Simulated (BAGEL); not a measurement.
**CH6FNSi (SMILES CN[SiH2]F) at 4 levels**

Wanted: a comparison of 4 runs (B3LYP/6-31G*, B3LYP/cc-pVDZ, PBE0/cc-pVDZ, RI-MP2/cc-pVDZ) of CH6FNSi. 

The calculation is run with BAGEL 1.2.2.

### 1 The molecule

CH6FNSi: 10 atoms, total charge 0, spin state singlet. SMILES: `CN[SiH2]F`. Geometry: relaxed at PBE0-D4/def2-TZVP. This is one conformer, not always the lowest.

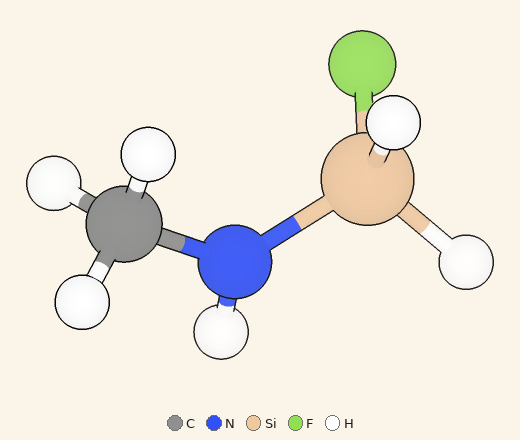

The structure, seen from a chosen angle (carbon grey, nitrogen blue, silicon light orange, fluorine green, hydrogen white).

### 2 The energy at B3LYP/6-31G(d) (density fitting with qzvpp-jkfit, spherical functions) (run 1)

Input file input.json:

```json
{ "bagel" : [

{
  "title" : "molecule",
  "basis" : "6-31gs.json",
  "df_basis" : "qzvpp-jkfit",
  "angstrom" : "true",
  "geometry" : [
    { "atom" : "C", "xyz" : [      -0.849800,       0.857200,      -0.709100 ] },
    { "atom" : "N", "xyz" : [      -0.509200,      -0.078400,       0.343000 ] },
    { "atom" : "Si", "xyz" : [       1.025800,      -0.740400,       0.610900 ] },
    { "atom" : "F", "xyz" : [       1.444900,      -1.904300,      -0.413400 ] },
    { "atom" : "H", "xyz" : [      -1.310500,       0.373600,      -1.577700 ] },
    { "atom" : "H", "xyz" : [      -1.532000,       1.630300,      -0.344200 ] },
    { "atom" : "H", "xyz" : [       0.055800,       1.360600,      -1.055300 ] },
    { "atom" : "H", "xyz" : [      -1.307300,      -0.518400,       0.772500 ] },
    { "atom" : "H", "xyz" : [       1.028500,      -1.356200,       1.956800 ] },
    { "atom" : "H", "xyz" : [       2.036700,       0.324700,       0.419600 ] }
  ]
},

{
  "title" : "ks",
  "xc_func" : "b3lyp",
  "charge" : 0
},

{
  "title" : "print",
  "file" : "orbitals.molden",
  "orbitals" : "true"
}

]}
```

The basis set 6-31G* is read from a file made from the Basis Set Exchange's data (not shown).

Command:

```sh
$ BAGEL_NUM_THREADS=1 BAGEL input.json > input.out
```

The program printed:

```text
* using 1 threads per process

  ===============================================================
  ===============================================================

  *** Geometry ***

  { "atom" : "C", "xyz" : [     -1.605889,      1.619873,     -1.340005 ] },
  { "atom" : "N", "xyz" : [     -0.962249,     -0.148155,      0.648176 ] },
  { "atom" : "Si", "xyz" : [      1.938481,     -1.399153,      1.154434 ] },
  { "atom" : "F", "xyz" : [      2.730465,     -3.598605,     -0.781213 ] },
  { "atom" : "H", "xyz" : [     -2.476486,      0.706002,     -2.981421 ] },
  { "atom" : "H", "xyz" : [     -2.895060,      3.080821,     -0.650444 ] },
  { "atom" : "H", "xyz" : [      0.105447,      2.571161,     -1.994228 ] },
  { "atom" : "H", "xyz" : [     -2.470439,     -0.979634,      1.459813 ] },
  { "atom" : "H", "xyz" : [      1.943583,     -2.562847,      3.697816 ] },
  { "atom" : "H", "xyz" : [      3.848805,      0.613594,      0.792929 ] },

  Number of auxiliary basis functions:      465

  Since a DF basis is specified, we compute 2- and 3-index integrals:
    o Being stored without compression. Storage requirement is 0.019 GB

  Number of basis functions:       72
  Number of electrons      :       42

    * METHOD: MOLECULE                             0.13

  *** Kohn-Sham DFT ***

    * Removing 18081 points whose weight is below 1.00e-10
    * Grid points: 130979

  === Nuclear Repulsion ===
   179.0223737762

       - DIIS with orbital gradients will be used.

  === KS iteration (b3lyp / 6-31gs.json) ===
      0       -448.07040005          0.13930629           0.27
      1       -375.83775810          0.29997757           0.25
      2       -369.61850658          0.23502534           0.26
      3       -425.37391810          0.22411128           0.24
      4       -464.14100633          0.15909542           0.25
      5       -484.70318413          0.05261533           0.25
      6       -480.19256897          0.10602199           0.25
      7       -485.75905527          0.01648813           0.24
      8       -485.82418109          0.01161710           0.24
      9       -485.86872127          0.00363557           0.26
     10       -485.87349824          0.00057257           0.26
     11       -485.87358630          0.00034411           0.26
     12       -485.87363268          0.00004354           0.26
     13       -485.87363335          0.00000748           0.25
     14       -485.87363337          0.00000305           0.25
     15       -485.87363337          0.00000136           0.25
     16       -485.87363337          0.00000042           0.25
     17       -485.87363337          0.00000008           0.26
     18       -485.87363337          0.00000001           0.26
     19       -485.87363337          0.00000001           0.26
    * SCF iteration converged.

    * Permanent dipole moment:
           (    0.685684,    -0.454277,    -0.125286) a.u.

    * METHOD: KS                                   5.58

    * METHOD: PRINT                                0.01

  ===============================================================
```

It took 6 s on 1 thread of AMD EPYC 9R45 (Zen 5), shared host; peak memory 0.45 GiB.

### 3 A single-point energy at B3LYP/cc-pVDZ (density fitting with qzvpp-jkfit) (run 2)

Input file calc.json:

```json
{ "bagel" : [

{
  "title" : "molecule",
  "basis" : "cc-pvdz.json",
  "df_basis" : "qzvpp-jkfit",
  "angstrom" : true,
  "geometry" : [
    { "atom" : "C", "xyz" : [   -0.849800,    0.857200,   -0.709100 ] },
    { "atom" : "N", "xyz" : [   -0.509200,   -0.078400,    0.343000 ] },
    { "atom" : "Si", "xyz" : [    1.025800,   -0.740400,    0.610900 ] },
    { "atom" : "F", "xyz" : [    1.444900,   -1.904300,   -0.413400 ] },
    { "atom" : "H", "xyz" : [   -1.310500,    0.373600,   -1.577700 ] },
    { "atom" : "H", "xyz" : [   -1.532000,    1.630300,   -0.344200 ] },
    { "atom" : "H", "xyz" : [    0.055800,    1.360600,   -1.055300 ] },
    { "atom" : "H", "xyz" : [   -1.307300,   -0.518400,    0.772500 ] },
    { "atom" : "H", "xyz" : [    1.028500,   -1.356200,    1.956800 ] },
    { "atom" : "H", "xyz" : [    2.036700,    0.324700,    0.419600 ] }
  ]
},
{ "title" : "ks", "xc_func" : "b3lyp" },
{ "title" : "print", "file" : "orbitals.molden", "orbitals" : true }

]}
```

The basis set cc-pVDZ is read from a file made from the Basis Set Exchange's data (not shown).

Command:

```sh
$ BAGEL_NUM_THREADS=1 BAGEL calc.json > calc.out
```

The program printed:

```text
* using 1 threads per process

  ===============================================================
  ===============================================================

  *** Geometry ***

  { "atom" : "C", "xyz" : [     -1.605889,      1.619873,     -1.340005 ] },
  { "atom" : "N", "xyz" : [     -0.962249,     -0.148155,      0.648176 ] },
  { "atom" : "Si", "xyz" : [      1.938481,     -1.399153,      1.154434 ] },
  { "atom" : "F", "xyz" : [      2.730465,     -3.598605,     -0.781213 ] },
  { "atom" : "H", "xyz" : [     -2.476486,      0.706002,     -2.981421 ] },
  { "atom" : "H", "xyz" : [     -2.895060,      3.080821,     -0.650444 ] },
  { "atom" : "H", "xyz" : [      0.105447,      2.571161,     -1.994228 ] },
  { "atom" : "H", "xyz" : [     -2.470439,     -0.979634,      1.459813 ] },
  { "atom" : "H", "xyz" : [      1.943583,     -2.562847,      3.697816 ] },
  { "atom" : "H", "xyz" : [      3.848805,      0.613594,      0.792929 ] },

  Number of auxiliary basis functions:      465

  Since a DF basis is specified, we compute 2- and 3-index integrals:
    o Being stored without compression. Storage requirement is 0.030 GB

  Number of basis functions:       90
  Number of electrons      :       42

    * METHOD: MOLECULE                             0.15

  *** Kohn-Sham DFT ***

    * Removing 18081 points whose weight is below 1.00e-10
    * Grid points: 130979

  === Nuclear Repulsion ===
   179.0223737762

       - DIIS with orbital gradients will be used.

  === KS iteration (b3lyp / cc-pvdz.json) ===
      0       -454.96046273          0.09802331           0.31
      1       -400.16201638          0.17432593           0.30
      2       -424.88411515          0.20162936           0.31
      3       -466.19746744          0.09329829           0.31
      4       -477.82508590          0.10042425           0.30
      5       -479.11040966          0.09447883           0.31
[... 14 lines of this table left out ...]
     20       -485.89216021          0.00000001           0.31
     21       -485.89216021          0.00000000           0.31
    * SCF iteration converged.

    * Permanent dipole moment:
           (    0.691275,    -0.484935,    -0.149403) a.u.

    * METHOD: KS                                   7.39

    * METHOD: PRINT                                0.01

  ===============================================================
```

It took 7.8 s on 1 thread of AMD EPYC 9R45 (Zen 5), shared host; peak memory 0.53 GiB.

### 4 The energy at PBE0/cc-pVDZ (density fitting with qzvpp-jkfit) (run 3)

Input file calc.json:

```json
{ "bagel": [

{
  "title": "molecule",
  "basis": "cc-pvdz.json",
  "df_basis": "qzvpp-jkfit",
  "angstrom": true,
  "geometry": [
    { "atom": "C", "xyz": [   -0.849800,    0.857200,   -0.709100 ] },
    { "atom": "N", "xyz": [   -0.509200,   -0.078400,    0.343000 ] },
    { "atom": "Si", "xyz": [    1.025800,   -0.740400,    0.610900 ] },
    { "atom": "F", "xyz": [    1.444900,   -1.904300,   -0.413400 ] },
    { "atom": "H", "xyz": [   -1.310500,    0.373600,   -1.577700 ] },
    { "atom": "H", "xyz": [   -1.532000,    1.630300,   -0.344200 ] },
    { "atom": "H", "xyz": [    0.055800,    1.360600,   -1.055300 ] },
    { "atom": "H", "xyz": [   -1.307300,   -0.518400,    0.772500 ] },
    { "atom": "H", "xyz": [    1.028500,   -1.356200,    1.956800 ] },
    { "atom": "H", "xyz": [    2.036700,    0.324700,    0.419600 ] }
  ]
},
{
  "title": "ks",
  "xc_func": "pbe0",
  "charge": 0
},
{
  "title": "print",
  "file": "orbitals.molden",
  "orbitals": true
}

]}
```

The basis set cc-pVDZ is read from a file made from the Basis Set Exchange's data (not shown).

Command:

```sh
$ BAGEL_NUM_THREADS=1 BAGEL calc.json > calc.out
```

The program printed:

```text
* using 1 threads per process

  ===============================================================
  ===============================================================

  *** Geometry ***

  { "atom" : "C", "xyz" : [     -1.605889,      1.619873,     -1.340005 ] },
  { "atom" : "N", "xyz" : [     -0.962249,     -0.148155,      0.648176 ] },
  { "atom" : "Si", "xyz" : [      1.938481,     -1.399153,      1.154434 ] },
  { "atom" : "F", "xyz" : [      2.730465,     -3.598605,     -0.781213 ] },
  { "atom" : "H", "xyz" : [     -2.476486,      0.706002,     -2.981421 ] },
  { "atom" : "H", "xyz" : [     -2.895060,      3.080821,     -0.650444 ] },
  { "atom" : "H", "xyz" : [      0.105447,      2.571161,     -1.994228 ] },
  { "atom" : "H", "xyz" : [     -2.470439,     -0.979634,      1.459813 ] },
  { "atom" : "H", "xyz" : [      1.943583,     -2.562847,      3.697816 ] },
  { "atom" : "H", "xyz" : [      3.848805,      0.613594,      0.792929 ] },

  Number of auxiliary basis functions:      465

  Since a DF basis is specified, we compute 2- and 3-index integrals:
    o Being stored without compression. Storage requirement is 0.030 GB

  Number of basis functions:       90
  Number of electrons      :       42

    * METHOD: MOLECULE                             0.15

  *** Kohn-Sham DFT ***

    * Removing 18081 points whose weight is below 1.00e-10
    * Grid points: 130979

  === Nuclear Repulsion ===
   179.0223737762

       - DIIS with orbital gradients will be used.

  === KS iteration (pbe0 / cc-pvdz.json) ===
      0       -454.64528855          0.09776270           0.31
      1       -400.11373172          0.17128902           0.29
      2       -427.52027936          0.17462845           0.28
      3       -460.95092785          0.12814274           0.29
      4       -481.15987449          0.06965914           0.29
      5       -485.13256061          0.02368045           0.31
      6       -485.49440805          0.00833011           0.32
      7       -485.53107868          0.00350481           0.32
      8       -485.53886120          0.00064568           0.32
      9       -485.53903223          0.00029075           0.32
     10       -485.53907792          0.00011287           0.30
     11       -485.53908810          0.00003109           0.30
     12       -485.53908881          0.00000368           0.30
     13       -485.53908881          0.00000134           0.29
     14       -485.53908881          0.00000075           0.30
     15       -485.53908882          0.00000029           0.29
     16       -485.53908882          0.00000011           0.28
     17       -485.53908882          0.00000003           0.30
     18       -485.53908882          0.00000001           0.29
    * SCF iteration converged.

    * Permanent dipole moment:
           (    0.698800,    -0.498069,    -0.150084) a.u.

    * METHOD: KS                                   6.33

    * METHOD: PRINT                                0.01

  ===============================================================
```

Run time: 6.9 s. Hardware: 1 thread of AMD EPYC 9R45 (Zen 5), shared host; peak memory 0.53 GiB.

### 5 The energy at RI-MP2/cc-pVDZ (density fitting with qzvpp-jkfit) (run 4)

Edit calc.json of step 4 so:

```diff
@@ -20,12 +20,4 @@
 },
-{
-  "title": "ks",
-  "xc_func": "pbe0",
-  "charge": 0
-},
-{
-  "title": "print",
-  "file": "orbitals.molden",
-  "orbitals": true
-}
+{ "title": "hf", "charge": 0 },
+{ "title": "mp2", "charge": 0, "ncore": 8 }
```

The basis set cc-pVDZ is read from a file made from the Basis Set Exchange's data (not shown).

Command:

```sh
$ BAGEL_NUM_THREADS=1 BAGEL calc.json > calc.out
```

The program printed:

```text
* using 1 threads per process

  ===============================================================
  ===============================================================

  *** Geometry ***

  { "atom" : "C", "xyz" : [     -1.605889,      1.619873,     -1.340005 ] },
  { "atom" : "N", "xyz" : [     -0.962249,     -0.148155,      0.648176 ] },
  { "atom" : "Si", "xyz" : [      1.938481,     -1.399153,      1.154434 ] },
  { "atom" : "F", "xyz" : [      2.730465,     -3.598605,     -0.781213 ] },
  { "atom" : "H", "xyz" : [     -2.476486,      0.706002,     -2.981421 ] },
  { "atom" : "H", "xyz" : [     -2.895060,      3.080821,     -0.650444 ] },
  { "atom" : "H", "xyz" : [      0.105447,      2.571161,     -1.994228 ] },
  { "atom" : "H", "xyz" : [     -2.470439,     -0.979634,      1.459813 ] },
  { "atom" : "H", "xyz" : [      1.943583,     -2.562847,      3.697816 ] },
  { "atom" : "H", "xyz" : [      3.848805,      0.613594,      0.792929 ] },

  Number of auxiliary basis functions:      465

  Since a DF basis is specified, we compute 2- and 3-index integrals:
    o Being stored without compression. Storage requirement is 0.030 GB

  Number of basis functions:       90
  Number of electrons      :       42

    * METHOD: MOLECULE                             0.15

  *** RHF ***

  === Nuclear Repulsion ===
   179.0223737762

      * DIIS with orbital gradients will be used.

  === RHF iteration (cc-pvdz.json) ===
      0       -484.01408565          0.01618510           0.04
      1       -484.18716667          0.01008923           0.04
      2       -484.25995602          0.00132458           0.04
      3       -484.26151428          0.00024030           0.04
      4       -484.26155165          0.00006963           0.04
      5       -484.26155621          0.00002262           0.04
      6       -484.26155671          0.00000772           0.04
      7       -484.26155681          0.00000231           0.04
      8       -484.26155682          0.00000068           0.04
      9       -484.26155682          0.00000020           0.04
     10       -484.26155682          0.00000006           0.04
     11       -484.26155682          0.00000002           0.04
     12       -484.26155682          0.00000001           0.04
    * SCF iteration converged.

    * Permanent dipole moment:
           (    0.689247,    -0.554426,    -0.210342) a.u.

    * METHOD: HF                                   0.60

  *** RHF ***

  === Nuclear Repulsion ===
   179.0223737762

      * DIIS with orbital gradients will be used.

  === RHF iteration (cc-pvdz.json) ===
      0       -484.26155682          0.00000000           0.04
    * SCF iteration converged.

    * Permanent dipole moment:
           (    0.689247,    -0.554426,    -0.210341) a.u.

  === DF-MP2 calculation ===

    * freezing 8 orbitals
    * 3-index integral transformation done
    * assembly done

      MP2 correlation energy:   -0.6009251277      0.03

      MP2 total energy:       -484.8624819435

    * METHOD: MP2                                  0.12

  ===============================================================
```

Run time: 1 s. Hardware: 1 thread of AMD EPYC 9R45 (Zen 5), shared host; peak memory 0.12 GiB.

### 6 Overview of the runs

| run | level | frozen core orbitals | energy (Eh) | dipole moment (D) | HOMO energy (eV) | LUMO energy (eV) | wall time |
| --- | --- | --- | --- | --- | --- | --- | --- |
| 1 | B3LYP/6-31G* (density fitting with qzvpp-jkfit, spherical functions) | – | -485.873633 | 2.11 | -6.82 | 1.38 | 6 s |
| 2 | B3LYP/cc-pVDZ (density fitting with qzvpp-jkfit) | – | -485.892160 | 2.18 | -6.87 | 1.10 | 7.8 s |
| 3 | PBE0/cc-pVDZ (density fitting with qzvpp-jkfit) | – | -485.539089 | 2.21 | -7.15 | 1.38 | 6.9 s |
| 4 | RI-MP2/cc-pVDZ (density fitting with qzvpp-jkfit) | 8 | -484.862482 | – | – | – | 1 s |

### 7 What came out

| quantity | value |
| --- | --- |
| run 4: total energy | -484.86248 Eh |
| run 4: correlation energy (8 core orbitals frozen) | -600.9 mEh |

Over runs 1, 2, 3 the dipole moment (its size) runs from 2.11 D (B3LYP/6-31G*) to 2.21 D (PBE0/cc-pVDZ). The two ends differ in method and basis. Over runs 1, 2, 3 the HOMO–LUMO gap runs from 7.97 eV (B3LYP/cc-pVDZ) to 8.54 eV (PBE0/cc-pVDZ). Totals of different functionals can't be ranked against each other. All runs together took 22 s, the longest 7.8 s.
